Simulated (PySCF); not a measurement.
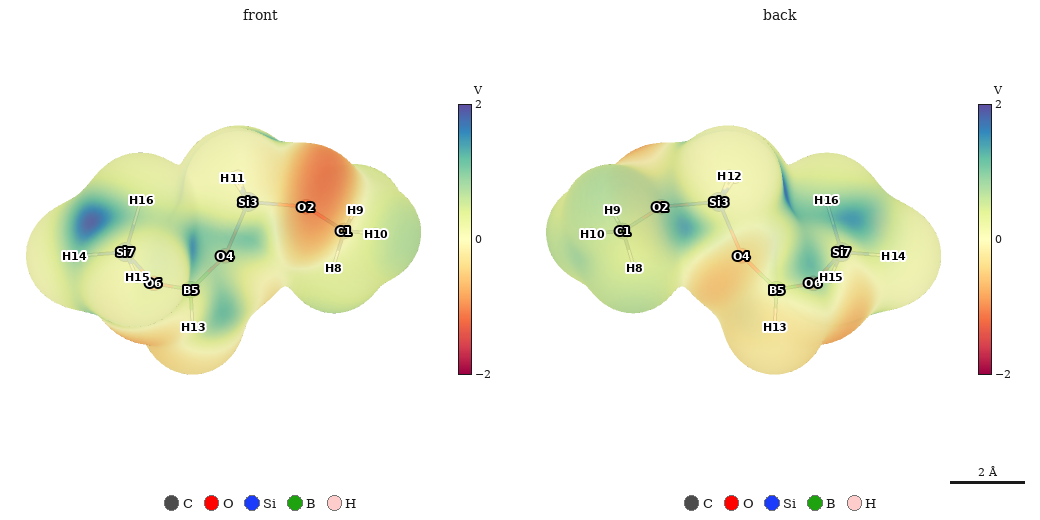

Figure 1: CH$_{9}$BO$_{3}$Si$_{2}$. The electrostatic potential painted on the density surface at 0.002 e/bohr³, seen from the front and from behind; red is negative and blue positive.

Geometry: GFN2-xTB.

Computed with PySCF, B3LYP/def2-SVPD, SCF density, gas phase.

```xyz
16

C    -3.2193    0.2462   -0.0139
O    -2.1230   -0.6100    0.1343
Si   -0.6884   -0.6326   -0.6078
O    -0.0134    0.8384   -0.5497
B     1.0301    1.6209   -0.2870
O     2.1808    1.1653    0.2007
Si    3.1073   -0.0220    0.7796
H    -2.9011    1.2906   -0.0413
H    -3.7587    0.0148   -0.9357
H    -3.8833    0.0926    0.8382
H    -0.0479   -1.6619    0.1931
H    -0.7660   -0.8882   -2.0474
H     0.9292    2.7787   -0.4964
H     4.3931    0.1965    0.1184
H     3.1631    0.2068    2.2239
H     2.5901   -1.3595    0.4796
```

Describe the electrostatic potential map.

The most negative region (about −1.1 V, or −25 kcal/mol for a unit charge) lies over O2, the most positive (about +1.7 V, or +39 kcal/mol for a unit charge) over Si3 and Si7. O2 is a likely acceptor of a hydrogen bond.

Time and hardware: the TDDFT B3LYP/def2-SVPD run behind this (16 atoms in its input) took 83 s (wall time) on one thread of Intel Xeon at 2.7 GHz, with a peak memory of 0.87 GiB. The host was shared with other jobs, which can slow a run.
